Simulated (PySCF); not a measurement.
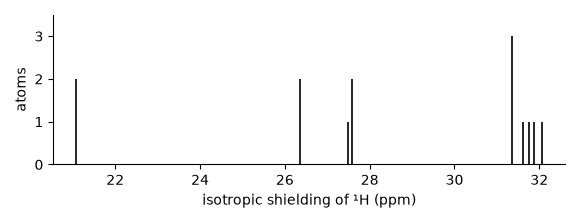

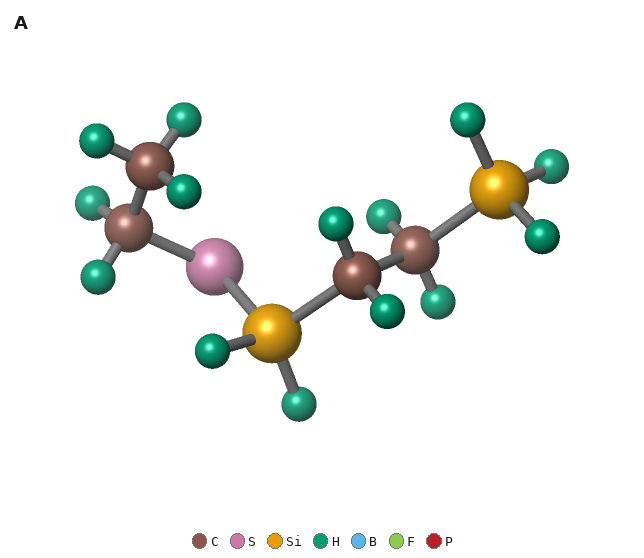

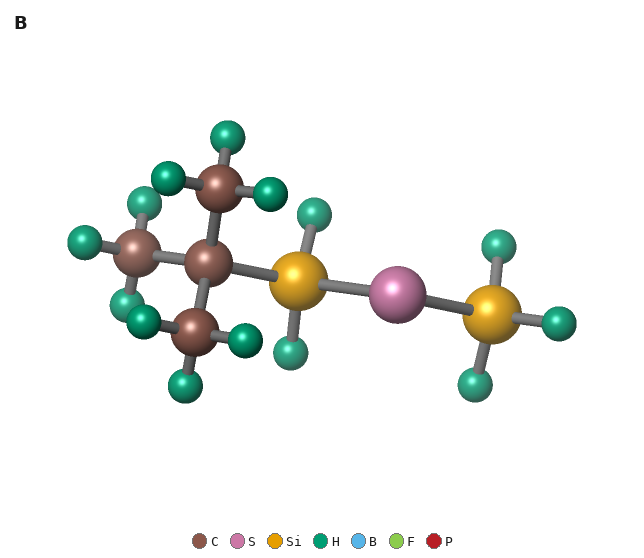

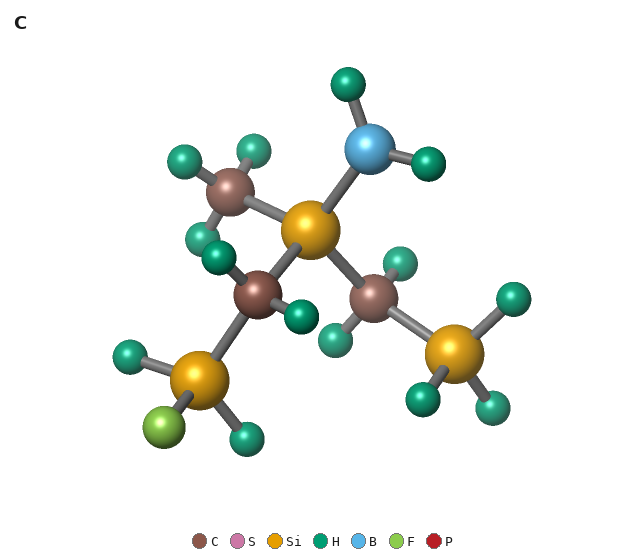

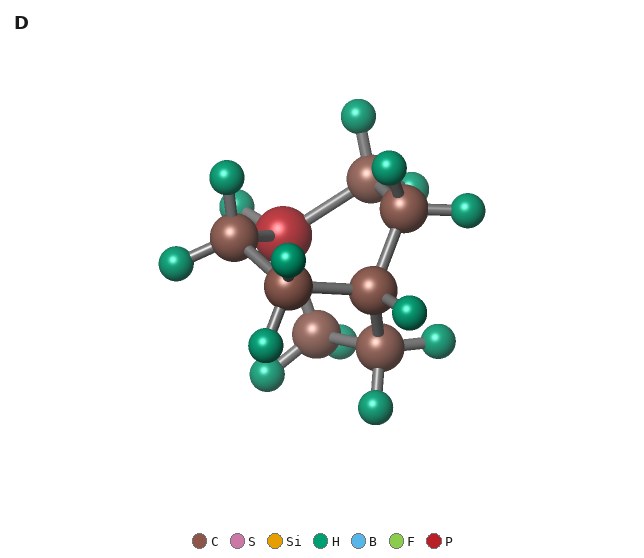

The sticks are computed shieldings of one of the molecules, for one fixed geometry (GFN2-xTB) with near-equal lines merged to their mean. Low shielding means a high chemical shift. Method: GIAO PBE0/pcSseg-1 NMR shielding, non-relativistic, gas phase (PySCF 2.14.0).

Which molecule gives this pattern?

Answer. C, `B[Si@@](C)(C[SiH3])C[SiH2]F`. Its 14 H atoms give lines at 21.09 (2 atoms), 26.35 (2 atoms), 27.50, 27.59 (2 atoms), 31.36 (3 atoms), 31.62, 31.76, 31.87, 32.06 ppm.

The geometry is semi-empirical. Around B, P, Si such bond lengths and angles can be off by a tenth of an ångström or more and by several degrees, and values that hang on the shape move with them.

Timing: 4 timed runs behind this (PBE0/pcSseg-1 NMR shielding; inputs of 21 to 22 atoms) took 66 to 87 s of wall time each, on one thread of Arm Neoverse N1. The hosts were shared with other jobs.
